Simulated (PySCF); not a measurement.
# Solver options tried on GaF⁺, part 3 of 3

PySCF 2.14.0; each run moves one setting of the base script, with the edits that it forces. Earlier steps stand in the parts before.

### 5 DIIS space 2

Edit 3 changes DIIS space: default → 2.

input.py

```python
from pyscf import gto, scf, mcscf

mol = gto.M(
    atom='Ga 0 0 0; F 0 0 1.92',
    basis='jorge-dzp-dkh',
    charge=1,
    spin=1,
    verbose=4,
)
mf = scf.ROHF(mol)
mf = mf.sfx2c1e()
mf = mf.density_fit(auxbasis='def2-universal-jkfit')
mf.diis_space = 2
mf.kernel()
mc = mcscf.CASSCF(mf, 6, 5)
mc.kernel()
mc.analyze()
mf.dip_moment()
print('orbital energies (hartree):', mf.mo_energy[..., max(0, mol.nelec[1]-3):mol.nelec[0]+3].round(4))
```

Launch:

```sh
$ OMP_NUM_THREADS=1 python input.py
```

What it wrote:

```text
[lines on the frontier levels of each cycle are left out]
[... 27 set-up lines left out, the same as in an earlier log ...]
diis_space = 2
[... 13 set-up lines left out, the same as in an earlier log ...]
init E= -2041.29216629254
cycle= 1 E= -2041.23488835439  delta_E= 0.0573  |g|= 0.572  |ddm|= 1.14
cycle= 2 E= -2041.22719456146  delta_E= 0.00769  |g|= 0.728  |ddm|= 0.981
cycle= 3 E= -2041.3250316976  delta_E= -0.0978  |g|= 0.0436  |ddm|= 0.407
cycle= 4 E= -2041.32652700358  delta_E= -0.0015  |g|= 0.0255  |ddm|= 0.0593
cycle= 5 E= -2041.32693977114  delta_E= -0.000413  |g|= 0.0165  |ddm|= 0.0308
cycle= 6 E= -2041.32712478102  delta_E= -0.000185  |g|= 0.00701  |ddm|= 0.0175
cycle= 7 E= -2041.32725017378  delta_E= -0.000125  |g|= 0.00705  |ddm|= 0.0199
cycle= 8 E= -2041.32728409531  delta_E= -3.39e-05  |g|= 0.00397  |ddm|= 0.00603
cycle= 9 E= -2041.32733655647  delta_E= -5.25e-05  |g|= 0.00406  |ddm|= 0.0139
cycle= 10 E= -2041.32734403588  delta_E= -7.48e-06  |g|= 0.00234  |ddm|= 0.00234
cycle= 11 E= -2041.32736252188  delta_E= -1.85e-05  |g|= 0.00262  |ddm|= 0.00782
cycle= 12 E= -2041.32736522781  delta_E= -2.71e-06  |g|= 0.00183  |ddm|= 0.0012
cycle= 13 E= -2041.327374216  delta_E= -8.99e-06  |g|= 0.00171  |ddm|= 0.00573
cycle= 14 E= -2041.32737776498  delta_E= -3.55e-06  |g|= 0.000901  |ddm|= 0.00308
cycle= 15 E= -2041.32737934843  delta_E= -1.58e-06  |g|= 0.000991  |ddm|= 0.00214
cycle= 16 E= -2041.32738001728  delta_E= -6.69e-07  |g|= 0.000675  |ddm|= 0.000946
cycle= 17 E= -2041.32738112533  delta_E= -1.11e-06  |g|= 0.000443  |ddm|= 0.00253
cycle= 18 E= -2041.32738144165  delta_E= -3.16e-07  |g|= 0.000323  |ddm|= 0.00292
cycle= 19 E= -2041.32738146572  delta_E= -2.41e-08  |g|= 9.78e-05  |ddm|= 0.00103
cycle= 20 E= -2041.32738147728  delta_E= -1.16e-08  |g|= 3.08e-05  |ddm|= 0.000293
cycle= 21 E= -2041.32738147871  delta_E= -1.43e-09  |g|= 4.88e-06  |ddm|= 0.000135
cycle= 22 E= -2041.32738147873  delta_E= -1.32e-11  |g|= 2.05e-06  |ddm|= 1.64e-05
Extra cycle  E= -2041.32738147873  delta_E= 4.55e-13  |g|= 1.4e-06  |ddm|= 2.36e-06
converged SCF energy = -2041.32738147873

******** <class 'pyscf.mcscf.df.DFCASSCF'> ********
CAS (3e+2e, 6o), ncore = 17, nvir = 35
max_cycle_macro = 50
max_cycle_micro = 4
conv_tol = 1e-07
conv_tol_grad = None
orbital rotation max_stepsize = 0.02
orbital rotation threshold for CI restart = 0.01
augmented hessian ah_max_cycle = 30
augmented hessian ah_conv_tol = 1e-12
augmented hessian ah_linear dependence = 1e-14
augmented hessian ah_level shift = 1e-08
augmented hessian ah_start_tol = 2.5
augmented hessian ah_start_cycle = 3
augmented hessian ah_grad_trust_region = 3
kf_trust_region = 3
kf_interval = 4
ci_response_space = 4
ci_grad_trust_region = 3
with_dep4 0
natorb = False
canonicalization = True
sorting_mo_energy = False
ao2mo_level = 2
internal_rotation = False
******** <class 'pyscf.fci.direct_spin1.FCISolver'> ********
max. cycles = 50
conv_tol = 1e-08
davidson only = False
linear dependence = 1e-12
level shift = 0.001
max iter space = 12
nroots = 1
pspace_size = 400
spin = None
DFCASCI/DFCASSCF: density fitting for JK matrix and 2e integral transformation
CASCI E = -2041.32975612215  S^2 = 0.7500000
Set conv_tol_grad to 0.000316228
macro iter   1 ( 21 JK    4 micro), CASSCF E = -2041.34749464413  dE = -1.77385220e-02  S^2 = 0.7500000
               |grad[o]|=0.0138  |grad[c]|=0.0302  |ddm|=0.0744  |maxRot[o]|= 0.31
macro iter   2 ( 21 JK    4 micro), CASSCF E = -2041.36965375526  dE = -2.21591111e-02  S^2 = 0.7500000
               |grad[o]|=0.0616  |grad[c]|=0.0262  |ddm|=0.0131  |maxRot[o]|= 0.31
macro iter   3 ( 20 JK    4 micro), CASSCF E = -2041.37451430325  dE = -4.86054799e-03  S^2 = 0.7500000
               |grad[o]|=0.0232  |grad[c]|=0.00894  |ddm|=0.00629  |maxRot[o]|=0.291
macro iter   4 ( 10 JK    4 micro), CASSCF E = -2041.37457762839  dE = -6.33251466e-05  S^2 = 0.7500000
               |grad[o]|=0.0041  |grad[c]|=0.00153  |ddm|=0.00628  |maxRot[o]|=0.0338
macro iter   5 (  9 JK    4 micro), CASSCF E = -2041.37457963168  dE = -2.00328464e-06  S^2 = 0.7500000
               |grad[o]|=0.000893  |grad[c]|=0.000364  |ddm|=0.00185  |maxRot[o]|=0.00329
macro iter   6 (  3 JK    1 micro), CASSCF E = -2041.37457970141  dE = -6.97259566e-08  S^2 = 0.7500000
               |grad[o]|=0.00022  |grad[c]|=0.000184  |ddm|=0.000207  |maxRot[o]|=0.000329
1-step CASSCF converged in   6 macro ( 84 JK  21 micro) steps
CASSCF canonicalization
Density matrix diagonal elements [1.98148104 1.98148104 0.99611277 0.01804999 0.01804999 0.00482519]
CASSCF energy = -2041.37457970141
CASCI E = -2041.37457970141  E(CI) = -10.1217911679657  S^2 = 0.7500000
Natural occ [1.98259686 1.98259686 0.9971874  0.01693416 0.01693416 0.00375055]
Natural orbital (expansion on meta-Lowdin AOs) in CAS space
               #1        #2        #3        #4        #5
0 Ga 1s         -0.00000   0.00000  -0.00160   0.00000  -0.00000
0 Ga 2s          0.00000  -0.00000   0.01197  -0.00000   0.00000
0 Ga 3s         -0.00000   0.00000  -0.06805   0.00000  -0.00000
0 Ga 4s          0.00000  -0.00000   0.80196  -0.00000   0.00000
0 Ga 5s         -0.00000   0.00000  -0.04561   0.00000  -0.00000
0 Ga 6s         -0.00000   0.00000  -0.00530  -0.00000   0.00000
0 Ga 7s          0.00000  -0.00000   0.01196  -0.00000   0.00000
0 Ga 8s         -0.00000   0.00000  -0.01470   0.00000  -0.00000
0 Ga 2px        -0.00001   0.00000   0.00000   0.00001  -0.00007
0 Ga 2py        -0.00000  -0.00001  -0.00000  -0.00007  -0.00001
0 Ga 2pz        -0.00000   0.00000   0.00028   0.00000  -0.00000
0 Ga 3px         0.00105  -0.00015  -0.00000  -0.00023   0.00154
0 Ga 3py         0.00015   0.00105   0.00000   0.00154   0.00023
0 Ga 3pz         0.00000  -0.00000  -0.00204  -0.00000   0.00000
0 Ga 4px         0.16656  -0.02406  -0.00000  -0.06976   0.45825
0 Ga 4py         0.02406   0.16656   0.00000   0.45825   0.06976
0 Ga 4pz         0.00000  -0.00000  -0.37676  -0.00000   0.00000
0 Ga 5px        -0.00735   0.00106   0.00000  -0.00296   0.01946
0 Ga 5py        -0.00106  -0.00735  -0.00000   0.01946   0.00296
0 Ga 5pz        -0.00000   0.00000   0.05972   0.00000  -0.00000
0 Ga 6px        -0.00271   0.00039   0.00000  -0.00023   0.00149
0 Ga 6py        -0.00039  -0.00271  -0.00000   0.00149   0.00023
0 Ga 6pz        -0.00000   0.00000   0.01781   0.00000  -0.00000
0 Ga 7px        -0.00225   0.00033   0.00000  -0.00174   0.01145
0 Ga 7py        -0.00033  -0.00225  -0.00000   0.01145   0.00174
0 Ga 7pz        -0.00000   0.00000   0.02140   0.00000  -0.00000
0 Ga 3dxy        0.00000   0.00000  -0.00000   0.00000   0.00000
0 Ga 3dyz       -0.00136  -0.00940  -0.00000  -0.00035  -0.00005
0 Ga 3dz^2       0.00000  -0.00000   0.02883  -0.00000   0.00000
0 Ga 3dxz       -0.00940   0.00136   0.00000   0.00005  -0.00035
0 Ga 3dx2-y2     0.00000  -0.00000  -0.00000  -0.00000   0.00000
0 Ga 4dxy        0.00000   0.00000   0.00000   0.00000   0.00000
0 Ga 4dyz        0.00203   0.01408   0.00000   0.06716   0.01022
0 Ga 4dz^2       0.00000  -0.00000  -0.01233  -0.00000   0.00000
0 Ga 4dxz        0.01408  -0.00203  -0.00000  -0.01022   0.06716
0 Ga 4dx2-y2     0.00000  -0.00000   0.00000  -0.00000   0.00000
0 Ga 4f-3       -0.00000  -0.00000   0.00000   0.00000  -0.00000
0 Ga 4f-2       -0.00000  -0.00000  -0.00000  -0.00000  -0.00000
0 Ga 4f-1        0.00009   0.00061   0.00000   0.00336   0.00051
0 Ga 4f+0        0.00000  -0.00000  -0.00086  -0.00000   0.00000
0 Ga 4f+1        0.00061  -0.00009  -0.00000  -0.00051   0.00336
0 Ga 4f+2       -0.00000  -0.00000   0.00000   0.00000  -0.00000
0 Ga 4f+3       -0.00000   0.00000   0.00000  -0.00000  -0.00000
1 F 1s          -0.00000   0.00000   0.00008  -0.00000   0.00000
1 F 2s           0.00000  -0.00000   0.02449  -0.00000   0.00000
1 F 3s           0.00000  -0.00000   0.01076  -0.00000   0.00000
1 F 4s          -0.00000   0.00000  -0.00247   0.00000  -0.00000
1 F 2px          0.97513  -0.14089  -0.00000   0.01489  -0.09780
1 F 2py          0.14089   0.97513   0.00000  -0.09780  -0.01489
1 F 2pz         -0.00000   0.00000   0.44833  -0.00000   0.00000
1 F 3px          0.02108  -0.00305   0.00000  -0.13208   0.86761
1 F 3py          0.00305   0.02108  -0.00000   0.86761   0.13208
1 F 3pz         -0.00000   0.00000   0.02374   0.00000  -0.00000
1 F 3dxy         0.00000   0.00000  -0.00000   0.00000   0.00000
1 F 3dyz        -0.00166  -0.01149  -0.00000   0.00243   0.00037
1 F 3dz^2        0.00000  -0.00000  -0.00746   0.00000  -0.00000
1 F 3dxz        -0.01149   0.00166   0.00000  -0.00037   0.00243
1 F 3dx2-y2      0.00000  -0.00000   0.00000  -0.00000   0.00000
               #6
0 Ga 1s         -0.00027
0 Ga 2s          0.00220
0 Ga 3s         -0.01100
0 Ga 4s          0.18257
0 Ga 5s         -0.07309
0 Ga 6s          0.00842
0 Ga 7s          0.03418
0 Ga 8s         -0.00980
0 Ga 2px         0.00000
0 Ga 2py        -0.00000
0 Ga 2pz        -0.00021
0 Ga 3px        -0.00000
0 Ga 3py         0.00000
0 Ga 3pz         0.00069
0 Ga 4px        -0.00000
0 Ga 4py         0.00000
0 Ga 4pz         0.65530
0 Ga 5px         0.00000
0 Ga 5py        -0.00000
0 Ga 5pz        -0.18559
0 Ga 6px         0.00000
0 Ga 6py        -0.00000
0 Ga 6pz        -0.03817
0 Ga 7px         0.00000
0 Ga 7py        -0.00000
0 Ga 7pz        -0.08329
0 Ga 3dxy       -0.00000
0 Ga 3dyz        0.00000
0 Ga 3dz^2       0.01826
0 Ga 3dxz       -0.00000
0 Ga 3dx2-y2    -0.00000
0 Ga 4dxy       -0.00000
0 Ga 4dyz        0.00000
0 Ga 4dz^2       0.09537
0 Ga 4dxz       -0.00000
0 Ga 4dx2-y2    -0.00000
0 Ga 4f-3        0.00000
0 Ga 4f-2       -0.00000
0 Ga 4f-1        0.00000
0 Ga 4f+0        0.00399
0 Ga 4f+1       -0.00000
0 Ga 4f+2       -0.00000
0 Ga 4f+3        0.00000
1 F 1s           0.00025
1 F 2s           0.16839
1 F 3s          -0.01669
1 F 4s           0.00817
1 F 2px          0.00000
1 F 2py         -0.00000
1 F 2pz          0.26962
1 F 3px         -0.00000
1 F 3py          0.00000
1 F 3pz         -0.61336
1 F 3dxy        -0.00000
1 F 3dyz         0.00000
1 F 3dz^2        0.02369
1 F 3dxz        -0.00000
1 F 3dx2-y2      0.00000
<mo_coeff-mcscf|mo_coeff-hf>  1      1        1.00000000
<mo_coeff-mcscf|mo_coeff-hf>  2      2        1.00000000
<mo_coeff-mcscf|mo_coeff-hf>  3      3        0.99998578
<mo_coeff-mcscf|mo_coeff-hf>  4      4        0.99998578
<mo_coeff-mcscf|mo_coeff-hf>  5      5        1.00000000
<mo_coeff-mcscf|mo_coeff-hf>  6      6        1.00000000
<mo_coeff-mcscf|mo_coeff-hf>  7      7        0.99999998
<mo_coeff-mcscf|mo_coeff-hf>  8      8        0.99999340
<mo_coeff-mcscf|mo_coeff-hf>  9      9        0.99999340
<mo_coeff-mcscf|mo_coeff-hf>  10     10       0.99999994
<mo_coeff-mcscf|mo_coeff-hf>  11     11       0.99977465
<mo_coeff-mcscf|mo_coeff-hf>  12     12       0.99999978
<mo_coeff-mcscf|mo_coeff-hf>  13     13       0.99999978
<mo_coeff-mcscf|mo_coeff-hf>  14     14       0.99995592
<mo_coeff-mcscf|mo_coeff-hf>  15     15       0.99995592
<mo_coeff-mcscf|mo_coeff-hf>  16     16       0.99979262
<mo_coeff-mcscf|mo_coeff-hf>  17     17       0.99910042
<mo_coeff-mcscf|mo_coeff-hf>  18     18       0.99975534
<mo_coeff-mcscf|mo_coeff-hf>  19     19       0.99975534
<mo_coeff-mcscf|mo_coeff-hf>  20     20       0.99902769
<mo_coeff-mcscf|mo_coeff-hf>  21     21       0.43282580
<mo_coeff-mcscf|mo_coeff-hf>  21     28       0.67007205
<mo_coeff-mcscf|mo_coeff-hf>  21     29      -0.58923385
<mo_coeff-mcscf|mo_coeff-hf>  22     22       0.43282580
<mo_coeff-mcscf|mo_coeff-hf>  22     28       0.58923385
<mo_coeff-mcscf|mo_coeff-hf>  22     29       0.67007205
<mo_coeff-mcscf|mo_coeff-hf>  23     23       0.63793285
<mo_coeff-mcscf|mo_coeff-hf>  23     27       0.48257402
<mo_coeff-mcscf|mo_coeff-hf>  23     30      -0.56784192
<mo_coeff-mcscf|mo_coeff-hf>  24     21      -0.81404393
<mo_coeff-mcscf|mo_coeff-hf>  24     28       0.41471711
<mo_coeff-mcscf|mo_coeff-hf>  25     22      -0.81404393
<mo_coeff-mcscf|mo_coeff-hf>  25     29       0.41471711
<mo_coeff-mcscf|mo_coeff-hf>  26     24       0.97036367
<mo_coeff-mcscf|mo_coeff-hf>  27     23      -0.67904408
<mo_coeff-mcscf|mo_coeff-hf>  27     27       0.66263905
<mo_coeff-mcscf|mo_coeff-hf>  28     25       0.99931978
<mo_coeff-mcscf|mo_coeff-hf>  29     26       0.99931978
<mo_coeff-mcscf|mo_coeff-hf>  30     27       0.56182142
<mo_coeff-mcscf|mo_coeff-hf>  30     30       0.77508485
<mo_coeff-mcscf|mo_coeff-hf>  31     31       0.98794845
<mo_coeff-mcscf|mo_coeff-hf>  32     32       0.99996807
<mo_coeff-mcscf|mo_coeff-hf>  33     33       0.99996807
<mo_coeff-mcscf|mo_coeff-hf>  34     34       0.98963350
<mo_coeff-mcscf|mo_coeff-hf>  35     35       0.98963350
<mo_coeff-mcscf|mo_coeff-hf>  36     36       0.99269837
<mo_coeff-mcscf|mo_coeff-hf>  37     37       0.99999112
<mo_coeff-mcscf|mo_coeff-hf>  38     38       0.99999112
<mo_coeff-mcscf|mo_coeff-hf>  39     39       0.99999568
<mo_coeff-mcscf|mo_coeff-hf>  40     40       0.99999568
<mo_coeff-mcscf|mo_coeff-hf>  41     41       0.99921052
<mo_coeff-mcscf|mo_coeff-hf>  42     42       0.99999330
<mo_coeff-mcscf|mo_coeff-hf>  43     43       0.99999330
<mo_coeff-mcscf|mo_coeff-hf>  44     44       0.99995084
<mo_coeff-mcscf|mo_coeff-hf>  45     45       0.99995084
<mo_coeff-mcscf|mo_coeff-hf>  46     46       0.99990479
<mo_coeff-mcscf|mo_coeff-hf>  47     47       0.99990479
<mo_coeff-mcscf|mo_coeff-hf>  48     48       0.99999998
<mo_coeff-mcscf|mo_coeff-hf>  49     49       0.99949236
<mo_coeff-mcscf|mo_coeff-hf>  50     50       0.99949236
<mo_coeff-mcscf|mo_coeff-hf>  51     51       0.99999999
<mo_coeff-mcscf|mo_coeff-hf>  52     52       0.99999999
<mo_coeff-mcscf|mo_coeff-hf>  53     53       0.99999988
<mo_coeff-mcscf|mo_coeff-hf>  54     54       0.99919446
<mo_coeff-mcscf|mo_coeff-hf>  55     55       0.99919446
<mo_coeff-mcscf|mo_coeff-hf>  56     56       1.00000000
<mo_coeff-mcscf|mo_coeff-hf>  57     57       1.00000000
<mo_coeff-mcscf|mo_coeff-hf>  58     58       1.00000000
** Largest CI components **
  [alpha occ-orbitals] [beta occ-orbitals]            CI coefficient
  [0 1 2]              [0 1]                          -0.988771606684
 ** Mulliken pop on meta-lowdin orthogonal AOs  **
 ** Mulliken pop  **
pop of  0 Ga 1s           1.99999
pop of  0 Ga 2s           1.99981
pop of  0 Ga 3s           1.99436
pop of  0 Ga 4s           1.22875
pop of  0 Ga 5s           0.00924
pop of  0 Ga 6s           0.00006
pop of  0 Ga 7s           0.00092
pop of  0 Ga 8s           0.00072
pop of  0 Ga 2px          2.00000
pop of  0 Ga 2py          2.00000
pop of  0 Ga 2pz          2.00000
pop of  0 Ga 3px          1.99998
pop of  0 Ga 3py          1.99998
pop of  0 Ga 3pz          1.99999
pop of  0 Ga 4px          0.05985
pop of  0 Ga 4py          0.05985
pop of  0 Ga 4pz          0.25771
pop of  0 Ga 5px          0.00012
pop of  0 Ga 5py          0.00012
pop of  0 Ga 5pz          0.00761
pop of  0 Ga 6px          0.00002
pop of  0 Ga 6py          0.00002
pop of  0 Ga 6pz          0.00061
pop of  0 Ga 7px          0.00001
pop of  0 Ga 7py          0.00001
pop of  0 Ga 7pz          0.00104
pop of  0 Ga 3dxy         1.99998
pop of  0 Ga 3dyz         1.99985
pop of  0 Ga 3dz^2        1.99814
pop of  0 Ga 3dxz         1.99985
pop of  0 Ga 3dx2-y2      1.99998
pop of  0 Ga 4dxy         0.00002
pop of  0 Ga 4dyz         0.00051
pop of  0 Ga 4dz^2        0.00113
pop of  0 Ga 4dxz         0.00051
pop of  0 Ga 4dx2-y2      0.00002
pop of  0 Ga 4f-3         0.00000
pop of  0 Ga 4f-2         0.00000
pop of  0 Ga 4f-1         0.00000
pop of  0 Ga 4f+0         0.00000
pop of  0 Ga 4f+1         0.00000
pop of  0 Ga 4f+2         0.00000
pop of  0 Ga 4f+3         0.00000
pop of  1 F 1s            2.00000
pop of  1 F 2s            1.90345
pop of  1 F 3s            0.00025
pop of  1 F 4s            0.00004
pop of  1 F 2px           1.92494
pop of  1 F 2py           1.92494
pop of  1 F 2pz           1.59321
pop of  1 F 3px           0.01398
pop of  1 F 3py           0.01398
pop of  1 F 3pz           0.00316
pop of  1 F 3dxy          0.00000
pop of  1 F 3dyz          0.00027
pop of  1 F 3dz^2         0.00075
pop of  1 F 3dxz          0.00027
pop of  1 F 3dx2-y2       0.00000
 ** Mulliken atomic charges  **
charge of    0Ga =      1.37924
charge of    1F =     -0.37924
Mulliken spin population analysis on meta-Lowdin AOs:
 ** Mulliken pop on meta-lowdin orthogonal AOs  **
 ** Mulliken pop  **
pop of  0 Ga 1s           0.00000
pop of  0 Ga 2s           0.00014
pop of  0 Ga 3s           0.00462
pop of  0 Ga 4s           0.64101
pop of  0 Ga 5s           0.00209
pop of  0 Ga 6s           0.00003
pop of  0 Ga 7s           0.00015
pop of  0 Ga 8s           0.00022
pop of  0 Ga 2px         -0.00000
pop of  0 Ga 2py         -0.00000
pop of  0 Ga 2pz          0.00000
pop of  0 Ga 3px         -0.00000
pop of  0 Ga 3py         -0.00000
pop of  0 Ga 3pz          0.00000
pop of  0 Ga 4px         -0.00057
pop of  0 Ga 4py         -0.00057
pop of  0 Ga 4pz          0.14309
pop of  0 Ga 5px          0.00000
pop of  0 Ga 5py          0.00000
pop of  0 Ga 5pz          0.00367
pop of  0 Ga 6px          0.00000
pop of  0 Ga 6py          0.00000
pop of  0 Ga 6pz          0.00032
pop of  0 Ga 7px          0.00000
pop of  0 Ga 7py          0.00000
pop of  0 Ga 7pz          0.00048
pop of  0 Ga 3dxy        -0.00000
pop of  0 Ga 3dyz        -0.00000
pop of  0 Ga 3dz^2        0.00083
pop of  0 Ga 3dxz        -0.00000
pop of  0 Ga 3dx2-y2     -0.00000
pop of  0 Ga 4dxy        -0.00000
pop of  0 Ga 4dyz        -0.00001
pop of  0 Ga 4dz^2        0.00018
pop of  0 Ga 4dxz        -0.00001
pop of  0 Ga 4dx2-y2     -0.00000
pop of  0 Ga 4f-3         0.00000
pop of  0 Ga 4f-2        -0.00000
pop of  0 Ga 4f-1        -0.00000
pop of  0 Ga 4f+0         0.00000
pop of  0 Ga 4f+1        -0.00000
pop of  0 Ga 4f+2        -0.00000
pop of  0 Ga 4f+3         0.00000
pop of  1 F 1s            0.00000
pop of  1 F 2s            0.00068
pop of  1 F 3s            0.00012
pop of  1 F 4s            0.00001
pop of  1 F 2px           0.00088
pop of  1 F 2py           0.00088
pop of  1 F 2pz           0.20045
pop of  1 F 3px          -0.00026
pop of  1 F 3py          -0.00026
pop of  1 F 3pz           0.00176
pop of  1 F 3dxy         -0.00000
pop of  1 F 3dyz          0.00000
pop of  1 F 3dz^2         0.00006
pop of  1 F 3dxz          0.00000
pop of  1 F 3dx2-y2      -0.00000
 ** Mulliken atomic charges  **
charge of    0Ga =     30.20432
charge of    1F =      8.79568
spop of 0 Ga 1s         0.00000
spop of 0 Ga 2s         0.00014
spop of 0 Ga 3s         0.00462
spop of 0 Ga 4s         0.64101
spop of 0 Ga 5s         0.00209
spop of 0 Ga 6s         0.00003
spop of 0 Ga 7s         0.00015
spop of 0 Ga 8s         0.00022
spop of 0 Ga 2px       -0.00000
spop of 0 Ga 2py       -0.00000
spop of 0 Ga 2pz        0.00000
spop of 0 Ga 3px       -0.00000
spop of 0 Ga 3py       -0.00000
spop of 0 Ga 3pz        0.00000
spop of 0 Ga 4px       -0.00057
spop of 0 Ga 4py       -0.00057
spop of 0 Ga 4pz        0.14309
spop of 0 Ga 5px        0.00000
spop of 0 Ga 5py        0.00000
spop of 0 Ga 5pz        0.00367
spop of 0 Ga 6px        0.00000
spop of 0 Ga 6py        0.00000
spop of 0 Ga 6pz        0.00032
spop of 0 Ga 7px        0.00000
spop of 0 Ga 7py        0.00000
spop of 0 Ga 7pz        0.00048
spop of 0 Ga 3dxy      -0.00000
spop of 0 Ga 3dyz      -0.00000
spop of 0 Ga 3dz^2      0.00083
spop of 0 Ga 3dxz      -0.00000
spop of 0 Ga 3dx2-y2   -0.00000
spop of 0 Ga 4dxy      -0.00000
spop of 0 Ga 4dyz      -0.00001
spop of 0 Ga 4dz^2      0.00018
spop of 0 Ga 4dxz      -0.00001
spop of 0 Ga 4dx2-y2   -0.00000
spop of 0 Ga 4f-3       0.00000
spop of 0 Ga 4f-2      -0.00000
spop of 0 Ga 4f-1      -0.00000
spop of 0 Ga 4f+0       0.00000
spop of 0 Ga 4f+1      -0.00000
spop of 0 Ga 4f+2      -0.00000
spop of 0 Ga 4f+3       0.00000
spop of 1 F 1s          0.00000
spop of 1 F 2s          0.00068
spop of 1 F 3s          0.00012
spop of 1 F 4s          0.00001
spop of 1 F 2px         0.00088
spop of 1 F 2py         0.00088
spop of 1 F 2pz         0.20045
spop of 1 F 3px        -0.00026
spop of 1 F 3py        -0.00026
spop of 1 F 3pz         0.00176
spop of 1 F 3dxy       -0.00000
spop of 1 F 3dyz        0.00000
spop of 1 F 3dz^2       0.00006
spop of 1 F 3dxz        0.00000
spop of 1 F 3dx2-y2    -0.00000
Mulliken atomic spins:
spin of  0Ga =      0.79568
spin of  1F =      0.20432
Dipole moment(X, Y, Z, Debye): -0.00000, -0.00000, -3.66064
orbital energies (hartree): [-0.8396 -0.8212 -0.8212 -0.534  -0.2036 -0.2036 -0.0883]
```

Wall time 10 s (1 thread of Arm Neoverse V1, shared host).

This run: E(SCF) = -2041.327381 Eh (no change), 22 cycles, E(CAS) − E(SCF) = -0.04720 Eh.

Natural occupations of the active orbitals: 1.98, 1.98, 1.00, 0.02, 0.02, 0.00. All lie within 0.1 of a whole number.

### 6 Side by side

The summary covers parts 1 to 3.

| run | E(SCF) (hartree) | from base (eV) | cycles | after the SCF |
| --- | --- | --- | --- | --- |
| base | -2041.327381 | 0 | 11 | CASSCF correlation -1.284 eV |
| DIIS space 20 | -2041.327381 | 0.0000 | 11 | CASSCF correlation -1.284 eV |
| convergence threshold 1e-16 hartree | -2041.327381 | 0.0000 | 18 | CASSCF correlation -1.284 eV |
| DIIS space 2 | -2041.327381 | 0.0000 | 22 | CASSCF correlation -1.284 eV |

Wall time on 1 thread of Arm Neoverse V1, shared host, start-up included: base 9.8 s; DIIS space 20 9.8 s; convergence threshold 1e-16 hartree 10 s; DIIS space 2 10 s.

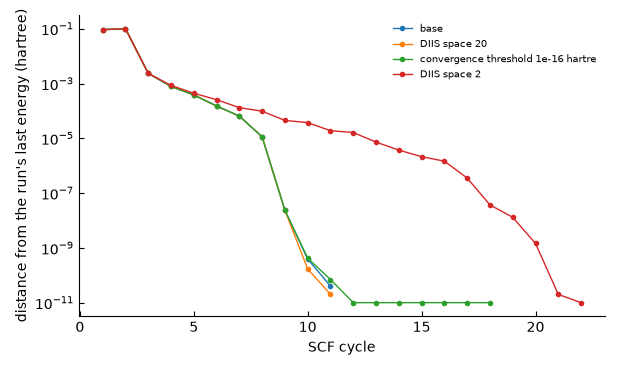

Convergence of the SCF energy, run by run.

**Reading.** The SCF energy stays the same, to the digits that matter, with DIIS space 20 or convergence threshold 1e-16 hartree or DIIS space 2. The base needs 11 cycles and the run with DIIS space 2 needs 22.
